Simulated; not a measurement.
# AlH3 (model cell, started as ReO3 type), mode at q = (0.25, -0.5, -0.5) of 314.6i cm⁻¹, pattern of space group no. 140: energy from the parent against largest atomic shift, fitted and tested on a withheld row

System: AlH3 (model cell, started as ReO3 type), mode at q = (0.25, -0.5, -0.5) of 314.6i cm⁻¹, pattern of space group no. 140, 4 Al and 12 H in the cell. Cell as run: a = 4.825, b = 4.825, c = 7.629 Å, angles 71.6, 71.6, 90.0°, 16 atoms. From the study “AlH3 (model cell, started as ReO3 type): a soft mode frozen in”.

Method: DFT PBEsol, scalar-relativistic, plane waves, PAW. Settings shared by all rows: cutoff 420 eV. Each path keeps the symmetry of its pattern, so a lower phase may lie along a pattern not tried. The starting cell was built on a prototype and not taken from a measurement, so the phase need not exist.

Results; the value marked ? is withheld:

```
largest atomic shift (Å)  energy from the parent (meV/atom)
                       0                              0.000
                    0.04                             -0.073
                    0.08                                  ?
                    0.14                             -0.821
                    0.22                             -1.749
                    0.32                             -2.621
                    0.45                             -1.439
                     0.6                              7.026
```

Fit the rows given and predict the energy from the parent at largest atomic shift = 0.08 Å.

**Law.** Measured from the parent, where it is zero, the energy is expanded in even powers of the amplitude, as for a mode whose two signs are alike. In symbols, E = c2 u² + c4 u⁴ + c6 u⁶, with energy from the parent in meV/atom.

**Fit.** Least squares on 6 rows gives c2 = -45.8207, c4 = 203.669 and c6 = -61.6021.

```
largest atomic shift (Å)  computed      fit  computed − fit
                    0.04    -0.073  -0.0728         -0.0002
                    0.14    -0.821  -0.8203         -0.0007
                    0.22    -1.749  -1.7476         -0.0014
                    0.32    -2.621  -2.6226          0.0016
                    0.45    -1.439  -1.4385         -0.0005
                     0.6     7.026   7.0259          0.0001
```

The quadratic term is negative, so the parent is unstable along this mode; the fit's minimum lies at u = 0.345 Å, 2.67 meV/atom down.

**Prediction.** At largest atomic shift = 0.08 Å the law predicts -0.2849 meV/atom. The computed value is -0.285 meV/atom, within one unit of its last digit of the prediction. The row lies between fitted rows, so this is an interpolation. The miss is of the size of the rounding of the printed values.

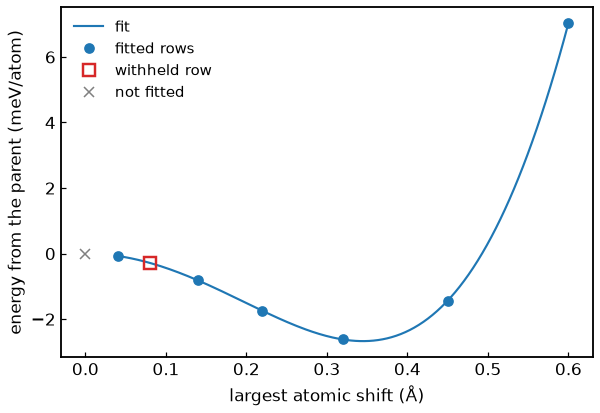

The rows, the fitted law and the withheld row.

Measured cost of this study's runs, whether or not they are used above (PBEsol, AlH3, cutoff 420 eV), all on 4 threads of Arm Neoverse V2, shared host:

| run | atoms | k-mesh | q-mesh | runs | wall time |
| --- | --- | --- | --- | --- | --- |
| SCF | 4 | 6×6×6 | – | 1 | 0.74 s |
| cell relaxation | 4 | 6×6×6 | – | 1 | 1.1 s |
| cell relaxation | 4 | 10×10×10 | – | 1 | 0.93 s |
| SCF | 4 | 10×10×10 | – | 1 | 0.45 s |
| cell relaxation | 4 | 12×12×12 | – | 1 | 1.6 s |
| DFPT phonons and Raman tensors | 4 | 12×12×12 | – | 1 | 24 s |
| DFPT phonons | 4 | 12×12×12 | 4×4×4 | 1 | 91 s |
| SCF | 8 | 10×10×10 | – | 24 | 0.74 to 2.9 s each |
| cell relaxation | 8 | 10×10×10 | – | 3 | 13 to 20 s each |
| cell relaxation | 8 | 8×8×8 | – | 2 | 1.8 to 2.4 s each |
| DFPT phonons and Raman tensors | 8 | 8×8×8 | – | 2 | 62 s to 1.9 min each |
| cell relaxation | 8 | 9×9×9 | – | 1 | 1.9 s |
| DFPT phonons and Raman tensors | 8 | 9×9×9 | – | 1 | 90 s |
| SCF | 16 | 8×8×8 | – | 8 | 2.2 to 2.3 s each |

[Logs are printed without paths, hosts, clocks, repeated set-up lines and the standing remarks that a program may print on its own settings, such as how far it seeks lower states.]

[Hosts, paths, dates, database ids (printed as entryN), source tags and the programs' standing remarks are cut or masked in the printed files.]
